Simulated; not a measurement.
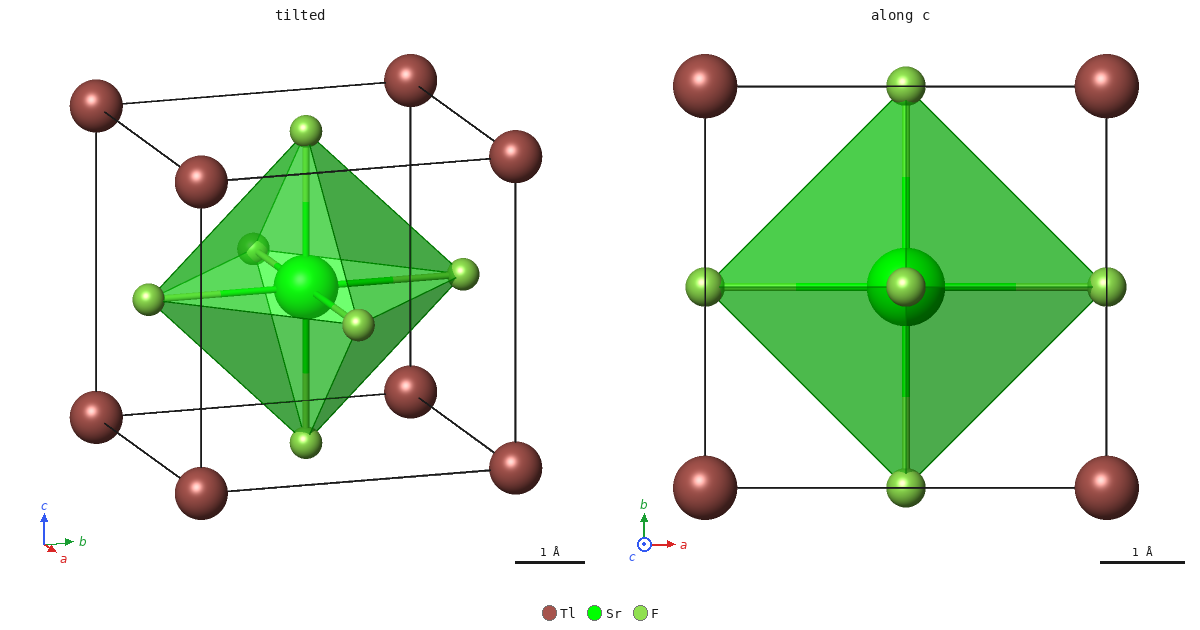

An orthographic polyhedral view of the structure, slightly off an axis and along the c axis. Thin lines show the conventional unit cell, with boundary atoms drawn in all their periodic places.

SrTlF3, space group P4/mmm (No. 123), a = 4.826 Å, b = 4.826 Å, c = 4.673 Å, α = 90.00°, β = 90.00°, γ = 90.00°. The structure was taken from a structure type filled with these elements by a generator (whether the compound takes this form wasn't checked). The cell was then strained or its atoms displaced on purpose. It was run through an electronic-structure code as a DFT input.

This one geometry was computed with an electronic-structure code (DFT, plane waves, PAW) at three levels of theory: PBE, HSE06 and r2SCAN. It was relaxed with r2SCAN and then strained.

**Which level gives the highest pressure at this volume, and what does that say about its equilibrium volume?**

Highest: PBE (0.1 GPa), which points to the largest equilibrium volume. Lowest, with the smallest volume: r2SCAN (-1.7 GPa). Levels within 0.5 GPa of each other can't be told apart.

**How does the band gap change with the level of theory?**

PBE: a gap of 4.28 eV, direct; r2SCAN: a gap of 4.77 eV, direct; HSE06: a gap of 5.75 eV, direct.

**Collect the results in a table.**

| level | cutoff (eV) | k-mesh of the run's cell | gap (eV) | pressure (GPa) |
| --- | --- | --- | --- | --- |
| PBE | 420 | 6×6×6 | 4.28 | 0.1 |
| HSE06 | 420 | 4×4×4 | 5.75 | -0.7 |
| r2SCAN | 500 | 6×6×6 | 4.77 | -1.7 |

Gaps are taken on the k-mesh, the band path or extra points of each run.

Wall times with 5 atoms in the input: PBE single point, 1.5 s; r2SCAN single point, 3.5 s; HSE06 single point, 31 s. They ran on 2 threads (processor not recorded). This isn't a like-for-like benchmark. The program was a development build.
